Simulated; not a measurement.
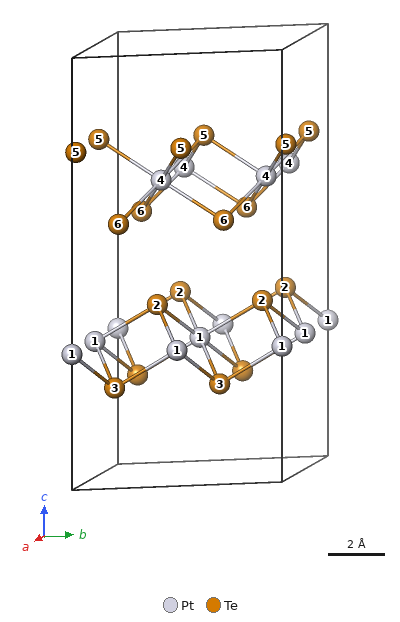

Figure 1. The structure as given in the input (ball-and-stick view of the 2 × 2 repeat of the cell, with the vacuum cut short, seen slightly off an axis; atoms are numbered from 1 in the order of the input). An atom can appear more than once, as a periodic image. Near neighbours in the periodic cell (some may lie outside the picture): Pt has 6 Te at 2.68 to 2.70 Å; Te has 3 Pt at 2.68 to 2.70 Å.

**Geometry relaxation, with input and output: PtTe2 (part 1 of 3)**

System: PtTe2 (slab, 6 atoms in the cell).
Method: DFT PBE+D3(BJ), scalar-relativistic, plane waves, PAW, PAW set soft_1, no spin polarisation.

The input holds or restrains some coordinates. Forces given for the steps count only the free coordinates. Figures and captions count atoms from 1; the log counts them from 0 in places.

## The program's output
```
Engine: dft, x86_64-unknown-linux-gnu
Pseudopotentials: kind: paw
Pseudopotential: Pt, paw, valence charge 18, recommended cutoff 420 eV (normal), [file]
Pseudopotential: Te, paw, valence charge 16, recommended cutoff 420 eV (normal), [file]
Functional definition: PBE
  parameter kappa = 0.804
  parameter beta = 0.06672455060314922
  exchange = pbe_x(kappa = kappa, mu = beta*pi^2/3)
  correlation = pbe_c(beta = beta)
Crystal: 6 atoms, lattice volume = 316.335 Å³
Basis set: ecut = 420 eV, 6269 PW (Γ), exchange–correlation on 54×54×320 points (8 copies of the dense FFT grid, shifted against one another)
Bands: 60, of which v1, the nominal top of the filled ones, is band 50 counted from 1 (49 counted from 0)
Symmetry: 1 space group operations
Space group: P1 (ITA 1), of the structure as read, at distance tolerance 6.8e-5 Å
k-points: 41 of 81 (time reversal used)
Non-local potential: Pt, projectors of the file, l = 0: 3, l = 1: 2, l = 2: 2, l = 3: 1
Non-local potential: Te, projectors of the file, l = 0: 2, l = 1: 2, l = 2: 2, l = 3: 1
PAW form: soft (Blöchl's): semilocal exchange-correlation on the pseudo side does not see the compensation charge
PAW one-centre angular grid: Pt, 590 points (default); XC on 64 Gauss nodes
PAW one-centre angular grid: Te, 590 points (default); XC on 64 Gauss nodes
Initial density: superposition of atomic densities (neutral atoms: chi_scale 0, normalization atom)
Initial wavefunctions: pseudopotential atomic-orbital guess
Functional: x = pbe(κ = 0.804, μ = 0.2195149727645171), c = pbe(β = 0.06672455060314922)
SCF iter   1: F=—  HF=-52975.134325 eV  |F-HF|=—  |Δ(HF+E_count)|=         —  Δρ=3.93e-2  dr2=4.54e0  ethr=3.10e-3  p=-0.000 e·Å  D=-3.83e-7 V/Å  ΔV_dip=0.00 eV  dr2_dipole=1.39e-3  V_vac-E_F(+/−)=4.32/4.32 eV  ⟨swp⟩=11.4  Hψ=11403  notcnv=0  defer=18
efield: sawtooth ramp at fractional position 0.8619 (placed from the atoms, in the widest stretch of the axis that holds none; the zero of the levels goes with the place), width 0.0400; the density the first Hamiltonian is built on has a dipole p = -0.000 e·Å; the dipole correction subtracts the counter field D = -3.83e-7 V/Å, which shifts the + side's vacuum level by +0.00 eV against the − side's; the planar-averaged density in the ramp window peaks in size at 7.8e-7 e/Å³
preconditioner: auto → Resta (q_TF=auto, 2.252 Å⁻¹)  ε∞=3.7  [insulator: Δε(μ)=0.181 eV  Ē_g=8.466 eV  σ=0.050 eV  W_gap=0.99  n_scr=70 (ndim 8)  ℏωp=13.8 eV  f_vac=0.482  D(μ)=0.07/eV (n_scr^D=0)  ε∞_Penn≈3.7  vacuum switching on, ρ_ref=5.2e-3 e/Å³]
SCF iter   2: F=—  HF=-52974.577249 eV  |F-HF|=—  |Δ(HF+E_count)|=   5.57e-1  Δρ=1.61e-2  dr2=1.67e0  ethr=3.10e-3  p=0.010 e·Å  D=5.55e-3 V/Å  ΔV_dip=-0.13 eV  dr2_dipole=2.38e-2  V_vac-E_F(+/−)=4.67/4.80 eV  ⟨swp⟩=3.0  Hψ=5217  notcnv=0  defer=192
preconditioner: auto → LDOS  [metal: Δε(μ)=0.019 eV  Ē_g=8.731 eV  σ=0.050 eV  W_gap=0.21  n_scr=70 (ndim 8)  ℏωp=13.8 eV  f_vac=0.483  D(μ)=3.57/eV (n_scr^D=10)  β→1.0]
SCF iter   3: F=—  HF=-52974.311670 eV  |F-HF|=—  |Δ(HF+E_count)|=   2.66e-1  Δρ=4.97e-3  dr2=8.21e-2  ethr=1.67e-3  p=0.001 e·Å  D=4.04e-4 V/Å  ΔV_dip=-0.01 eV  dr2_dipole=1.77e-3  V_vac-E_F(+/−)=4.34/4.35 eV  ⟨swp⟩=2.7  Hψ=3107  notcnv=0  defer=194
SCF iter   4: F=—  HF=-52974.309715 eV  |F-HF|=—  |Δ(HF+E_count)|=   1.96e-3  Δρ=1.54e-3  dr2=1.37e-2  ethr=8.21e-5  p=0.002 e·Å  D=1.11e-3 V/Å  ΔV_dip=-0.03 eV  dr2_dipole=4.60e-4  V_vac-E_F(+/−)=4.22/4.24 eV  ⟨swp⟩=2.6  Hψ=4860  notcnv=0  defer=192
SCF iter   5: F=—  HF=-52974.306784 eV  |F-HF|=—  |Δ(HF+E_count)|=   2.93e-3  Δρ=4.54e-4  dr2=1.35e-3  ethr=1.37e-5  p=0.001 e·Å  D=5.81e-4 V/Å  ΔV_dip=-0.01 eV  dr2_dipole=1.49e-4  V_vac-E_F(+/−)=4.20/4.21 eV  ⟨swp⟩=2.0  Hψ=4199  notcnv=0  defer=192
SCF iter   6: F=—  HF=-52974.307237 eV  |F-HF|=—  |Δ(HF+E_count)|=   4.53e-4  Δρ=1.59e-4  dr2=2.47e-4  ethr=1.35e-6  p=0.002 e·Å  D=9.04e-4 V/Å  ΔV_dip=-0.02 eV  dr2_dipole=5.28e-5  V_vac-E_F(+/−)=4.19/4.21 eV  ⟨swp⟩=2.1  Hψ=3225  notcnv=0  defer=192
SCF iter   7: F=—  HF=-52974.307254 eV  |F-HF|=—  |Δ(HF+E_count)|=   1.73e-5  Δρ=5.71e-5  dr2=4.26e-5  ethr=2.47e-7  p=0.001 e·Å  D=8.31e-4 V/Å  ΔV_dip=-0.02 eV  dr2_dipole=1.27e-5  V_vac-E_F(+/−)=4.18/4.20 eV  ⟨swp⟩=2.0  Hψ=3701  notcnv=0  defer=192
SCF iter   8: F=—  HF=-52974.307305 eV  |F-HF|=—  |Δ(HF+E_count)|=   5.06e-5  Δρ=2.04e-5  dr2=7.90e-6  ethr=4.26e-8  p=0.001 e·Å  D=8.27e-4 V/Å  ΔV_dip=-0.02 eV  dr2_dipole=4.38e-6  V_vac-E_F(+/−)=4.18/4.20 eV  ⟨swp⟩=2.1  Hψ=3159  notcnv=0  defer=192
SCF iter   9: F=—  HF=-52974.307305 eV  |F-HF|=—  |Δ(HF+E_count)|=   1.17e-8  Δρ=1.02e-5  dr2=2.57e-6  ethr=7.90e-9  p=0.001 e·Å  D=7.85e-4 V/Å  ΔV_dip=-0.02 eV  dr2_dipole=1.03e-6  V_vac-E_F(+/−)=4.18/4.20 eV  ⟨swp⟩=2.4  Hψ=3292  notcnv=0  defer=192
SCF iter  10: F=—  HF=-52974.307305 eV  |F-HF|=—  |Δ(HF+E_count)|=   1.75e-7  Δρ=4.98e-6  dr2=3.07e-7  ethr=2.57e-9  p=0.001 e·Å  D=7.64e-4 V/Å  ΔV_dip=-0.02 eV  dr2_dipole=1.60e-7  V_vac-E_F(+/−)=4.18/4.20 eV  ⟨swp⟩=2.0  Hψ=2532  notcnv=0  defer=192
SCF iter  11: F=-52974.307305 eV  HF=-52974.307305 eV  |F-HF|=1.75e-8  |Δ(HF+E_count)|=   6.68e-8  Δρ=2.38e-6  dr2=3.79e-8  ethr=2.25e-10  p=0.001 e·Å  D=7.48e-4 V/Å  ΔV_dip=-0.02 eV  dr2_dipole=9.34e-9  V_vac-E_F(+/−)=4.18/4.20 eV  ⟨swp⟩=20.6  Hψ=20055  notcnv=0
SCF 1 converged in 11 iterations: F = -52974.307305 eV  dr2 = 3.79e-8
  greatest PAW one-centre occupation: 1.000 electrons in one spin orbital (limit 2), on the Pt atom at site 0 (counted from 0), in its partial waves of l = 0
relax step   1: F+E_penalty+E_count = -52974.30730469 eV  Δ(F+E_penalty+E_count) = +0.000e0 eV  max|allowed force component| = 1.840e-1 eV/Å  Δτ_max = 0.0000 Å  (11 SCF iters, dr2 threshold 2.25e-7 eV, accepted)
Initial density: handed on by an earlier stage of this run
Initial wavefunctions: those handed on with the density
iter 1 solved again at ethr=1.01e-4 eV; its pass at ethr=3.10e-3 eV (dr2=1.01e-1 eV) is discarded
SCF iter   1: F=—  HF=-52974.311778 eV  |F-HF|=—  |Δ(HF+E_count)|=         —  Δρ=9.56e-3  dr2=1.01e-1  ethr=1.01e-4  p=0.001 e·Å  D=7.49e-4 V/Å  ΔV_dip=-0.02 eV  dr2_dipole=4.05e-3  V_vac-E_F(+/−)=4.25/4.26 eV  ⟨swp⟩=1.6  Hψ=9799  notcnv=0  defer=175
efield: sawtooth ramp at fractional position 0.8619 (handed on by an earlier solve), width 0.0400; the density the first Hamiltonian is built on has a dipole p = 0.001 e·Å; the dipole correction subtracts the counter field D = 7.49e-4 V/Å, which shifts the + side's vacuum level by -0.02 eV against the − side's; the planar-averaged density in the ramp window peaks in size at 8.5e-6 e/Å³
preconditioner: auto → LDOS  [metal: Δε(μ)=0.032 eV  Ē_g=8.441 eV  σ=0.050 eV  W_gap=0.34  n_scr=70 (ndim 8)  ℏωp=13.8 eV  f_vac=0.493  D(μ)=3.12/eV (n_scr^D=8)  β→1.0]
SCF iter   2: F=—  HF=-52974.317941 eV  |F-HF|=—  |Δ(HF+E_count)|=   6.16e-3  Δρ=2.48e-3  dr2=6.24e-2  ethr=1.01e-4  p=0.001 e·Å  D=3.79e-4 V/Å  ΔV_dip=-0.01 eV  dr2_dipole=4.80e-3  V_vac-E_F(+/−)=4.23/4.24 eV  ⟨swp⟩=2.5  Hψ=4454  notcnv=0  defer=175
SCF iter   3: F=—  HF=-52974.306978 eV  |F-HF|=—  |Δ(HF+E_count)|=   1.10e-2  Δρ=8.83e-4  dr2=7.32e-3  ethr=6.24e-5  p=0.001 e·Å  D=7.32e-4 V/Å  ΔV_dip=-0.02 eV  dr2_dipole=5.70e-4  V_vac-E_F(+/−)=4.23/4.25 eV  ⟨swp⟩=2.1  Hψ=4461  notcnv=0  defer=175
SCF iter   4: F=—  HF=-52974.305853 eV  |F-HF|=—  |Δ(HF+E_count)|=   1.12e-3  Δρ=2.02e-4  dr2=6.12e-4  ethr=7.32e-6  p=0.002 e·Å  D=8.76e-4 V/Å  ΔV_dip=-0.02 eV  dr2_dipole=1.93e-4  V_vac-E_F(+/−)=4.23/4.25 eV  ⟨swp⟩=2.0  Hψ=4068  notcnv=0  defer=175
SCF iter   5: F=—  HF=-52974.305903 eV  |F-HF|=—  |Δ(HF+E_count)|=   5.01e-5  Δρ=1.18e-4  dr2=2.19e-4  ethr=6.12e-7  p=0.002 e·Å  D=9.84e-4 V/Å  ΔV_dip=-0.02 eV  dr2_dipole=9.08e-5  V_vac-E_F(+/−)=4.24/4.26 eV  ⟨swp⟩=2.1  Hψ=3159  notcnv=0  defer=185
SCF iter   6: F=—  HF=-52974.305885 eV  |F-HF|=—  |Δ(HF+E_count)|=   1.77e-5  Δρ=3.25e-5  dr2=1.01e-5  ethr=2.19e-7  p=0.002 e·Å  D=1.03e-3 V/Å  ΔV_dip=-0.02 eV  dr2_dipole=5.01e-6  V_vac-E_F(+/−)=4.24/4.26 eV  ⟨swp⟩=2.1  Hψ=3113  notcnv=0  defer=185
iter 7 did not close the SCF: its close was put off until two iterations running show no level that it waits for move by more than its bar (scf_convergence_deferred on its scf_iter line)
SCF iter   7: F=-52974.305885 eV  HF=-52974.305886 eV  |F-HF|=7.08e-7  |Δ(HF+E_count)|=   7.02e-7  Δρ=1.17e-5  dr2=1.07e-6  ethr=2.11e-9  p=0.002 e·Å  D=1.10e-3 V/Å  ΔV_dip=-0.03 eV  dr2_dipole=2.61e-7  V_vac-E_F(+/−)=4.24/4.26 eV  ⟨swp⟩=21.0  Hψ=22999  notcnv=0
SCF iter   8: F=-52974.305886 eV  HF=-52974.305886 eV  |F-HF|=7.73e-8  |Δ(HF+E_count)|=   1.12e-7  Δρ=4.01e-6  dr2=8.52e-8  ethr=1.07e-9  p=0.002 e·Å  D=1.11e-3 V/Å  ΔV_dip=-0.03 eV  dr2_dipole=3.00e-8  V_vac-E_F(+/−)=4.24/4.26 eV  ⟨swp⟩=10.6  Hψ=18952  notcnv=0
SCF 2 converged in 8 iterations: F = -52974.305886 eV  dr2 = 8.52e-8
  greatest PAW one-centre occupation: 1.000 electrons in one spin orbital (limit 2), on the Pt atom at site 3 (counted from 0), in its partial waves of l = 0
relax step   2: F+E_penalty+E_count = -52974.30588628 eV  Δ(F+E_penalty+E_count) = +1.418e-3 eV  max|allowed force component| = 4.405e-1 eV/Å  Δτ_max = 0.1938 Å  (8 SCF iters, dr2 threshold 2.11e-6 eV, rejected (line search))
SCF iter   1: F=—  HF=-52974.324408 eV  |F-HF|=—  |Δ(HF+E_count)|=         —  Δρ=4.82e-3  dr2=2.75e-2  ethr=2.62e-4  p=0.002 e·Å  D=1.11e-3 V/Å  ΔV_dip=-0.03 eV  dr2_dipole=5.99e-4  V_vac-E_F(+/−)=4.18/4.20 eV  ⟨swp⟩=5.4  Hψ=6299  notcnv=0  defer=192
efield: sawtooth ramp at fractional position 0.8619 (handed on by an earlier solve), width 0.0400; the density the first Hamiltonian is built on has a dipole p = 0.002 e·Å; the dipole correction subtracts the counter field D = 1.11e-3 V/Å, which shifts the + side's vacuum level by -0.03 eV against the − side's; the planar-averaged density in the ramp window peaks in size at 5.7e-6 e/Å³
preconditioner: auto → LDOS  [metal: Δε(μ)=0.015 eV  Ē_g=8.492 eV  σ=0.050 eV  W_gap=0.16  n_scr=70 (ndim 8)  ℏωp=13.8 eV  f_vac=0.490  D(μ)=3.30/eV (n_scr^D=10)  β→1.0]
SCF iter   2: F=—  HF=-52974.324964 eV  |F-HF|=—  |Δ(HF+E_count)|=   5.56e-4  Δρ=1.25e-3  dr2=1.57e-2  ethr=2.75e-5  p=0.002 e·Å  D=1.29e-3 V/Å  ΔV_dip=-0.03 eV  dr2_dipole=4.35e-4  V_vac-E_F(+/−)=4.19/4.22 eV  ⟨swp⟩=2.2  Hψ=4909  notcnv=0  defer=192
SCF iter   3: F=—  HF=-52974.322273 eV  |F-HF|=—  |Δ(HF+E_count)|=   2.69e-3  Δρ=4.50e-4  dr2=1.42e-3  ethr=1.57e-5  p=0.002 e·Å  D=9.90e-4 V/Å  ΔV_dip=-0.02 eV  dr2_dipole=4.25e-5  V_vac-E_F(+/−)=4.20/4.22 eV  ⟨swp⟩=2.0  Hψ=4396  notcnv=0  defer=192
SCF iter   4: F=—  HF=-52974.321980 eV  |F-HF|=—  |Δ(HF+E_count)|=   2.93e-4  Δρ=7.48e-5  dr2=4.74e-5  ethr=1.42e-6  p=0.002 e·Å  D=9.33e-4 V/Å  ΔV_dip=-0.02 eV  dr2_dipole=1.14e-5  V_vac-E_F(+/−)=4.20/4.22 eV  ⟨swp⟩=2.0  Hψ=4074  notcnv=0  defer=192
SCF iter   5: F=—  HF=-52974.322041 eV  |F-HF|=—  |Δ(HF+E_count)|=   6.15e-5  Δρ=3.23e-5  dr2=1.81e-5  ethr=4.74e-8  p=0.002 e·Å  D=8.85e-4 V/Å  ΔV_dip=-0.02 eV  dr2_dipole=7.73e-6  V_vac-E_F(+/−)=4.20/4.22 eV  ⟨swp⟩=2.0  Hψ=3215  notcnv=0  defer=192
SCF iter   6: F=—  HF=-52974.322040 eV  |F-HF|=—  |Δ(HF+E_count)|=   1.16e-6  Δρ=1.21e-5  dr2=3.37e-6  ethr=1.81e-8  p=0.002 e·Å  D=8.69e-4 V/Å  ΔV_dip=-0.02 eV  dr2_dipole=1.71e-6  V_vac-E_F(+/−)=4.20/4.22 eV  ⟨swp⟩=2.0  Hψ=2973  notcnv=0  defer=192
SCF iter   7: F=—  HF=-52974.322040 eV  |F-HF|=—  |Δ(HF+E_count)|=   6.10e-8  Δρ=6.43e-6  dr2=5.59e-7  ethr=3.37e-9  p=0.001 e·Å  D=8.34e-4 V/Å  ΔV_dip=-0.02 eV  dr2_dipole=1.98e-7  V_vac-E_F(+/−)=4.20/4.22 eV  ⟨swp⟩=2.6  Hψ=3128  notcnv=0  defer=192
SCF iter   8: F=-52974.322040 eV  HF=-52974.322040 eV  |F-HF|=2.20e-8  |Δ(HF+E_count)|=   1.13e-7  Δρ=2.73e-6  dr2=5.11e-8  ethr=1.00e-10  p=0.001 e·Å  D=8.25e-4 V/Å  ΔV_dip=-0.02 eV  dr2_dipole=1.54e-8  V_vac-E_F(+/−)=4.20/4.22 eV  ⟨swp⟩=20.5  Hψ=20157  notcnv=0
SCF 3 converged in 8 iterations: F = -52974.322040 eV  dr2 = 5.11e-8
relax step   3: F+E_penalty+E_count = -52974.32204037 eV  Δ(F+E_penalty+E_count) = -1.474e-2 eV  max|allowed force component| = 5.343e-2 eV/Å  Δτ_max = 0.0941 Å  (8 SCF iters, dr2 threshold 1.00e-7 eV, accepted)
```

A run of the PBE+D3(BJ) relaxation behind this (6 atoms in its input) took 4.4 min of wall time on one thread of Intel Xeon 6975P-C (Granite Rapids), with a peak memory of 0.95 GiB. Command: `dft run input.yaml --threads 1 --pin off --max-ram 3072MiB --backend cpu --events-out ev --progress --plain --runs-dir out`. The host was shared with other jobs. The program was a development build.
